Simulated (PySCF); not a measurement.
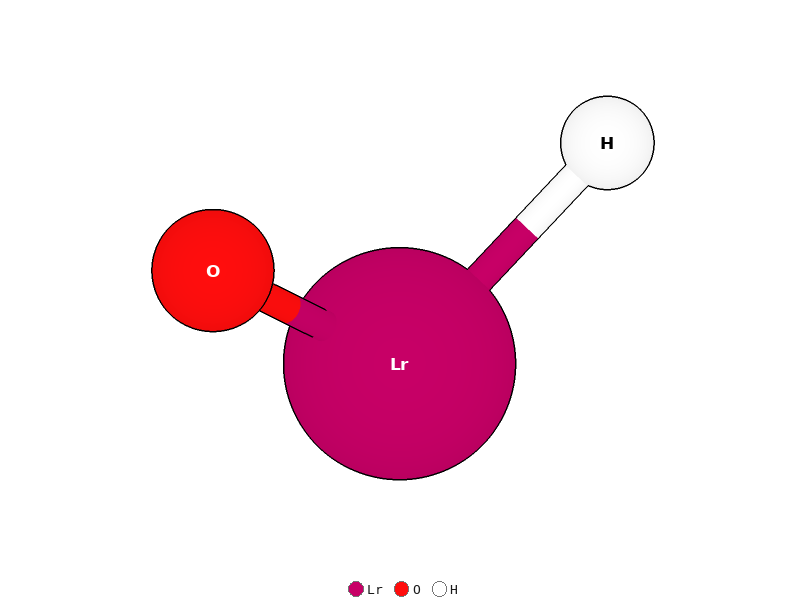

Charge 0, singlet. The geometry was computed by an optimisation with PBE0/RSC97/def2-TZVP with core potentials. Properties computed with RKS-based PBE0, Lr Stuttgart RSC 1997 with ECP60, O def2-TZVP, H def2-TZVP; scalar-relativistic core potentials; density fitting (PySCF 2.14.0).

What does the calculation give?

The species is HLrO.
- dipole moment: 7.25 D
- HOMO energy (Kohn–Sham orbital): −6.77 eV
- LUMO energy (Kohn–Sham orbital): −2.56 eV
- HOMO–LUMO gap: 4.21 eV
- mean static polarisability: 49.1 bohr³
- ideal-gas entropy at 298 K (rigid rotor, harmonic): 269.3 J/(mol K)
- harmonic zero-point energy: 17.3 kJ/mol

The search tried a few shapes and spins; others may lie lower.

Time and hardware: the PySCF run behind this (3 atoms in its input) took 88 s on 2 threads of Arm Neoverse V2. The host was shared with other jobs, which can slow a run.
